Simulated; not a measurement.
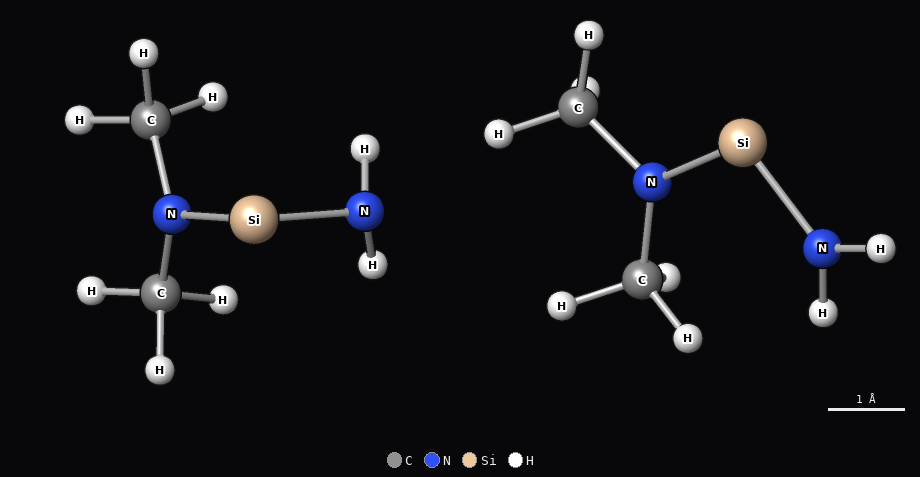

Two geometries of C2H8N2Si (coarse preliminary run), drawn at one scale. One is the start of a relaxation, the other its converged end. A ball-and-stick model, seen at a tilt.

These are results of an electronic-structure code, RKS PBE-D4/def2-SVP, not measurements. Settings: force threshold 0.03 eV/Å; at most 200 steps.

> Which one is relaxed?

The right one is the relaxed one. The start comes from a force field. After 17 geometry steps the energy has fallen by 54.0 kcal/mol. The largest force component goes from 3.7 to 0.01 eV/Å. The atom that moves furthest after the best rigid fit is an H atom (2.06 Å). By element the largest moves are H 2.06 Å, Si 1.25 Å, N 0.67 Å, C 0.50 Å. Among the contacts that change: N–Si 1.636 → 1.746 Å, C–N 1.402 → 1.448 Å, C–H 1.079 → 1.115 Å, H–N 0.995 → 1.022 Å. Bond angles that change, for instance: Si–N–H 111.8° → 129.8°, H–N–H 99.7° → 111.3°, Si–N–H 108.1° → 118.8°. Among other motions, groups turn about C–N by about 25°. Cost: 27 s on 4 threads of Arm Neoverse V1, on a shared host.
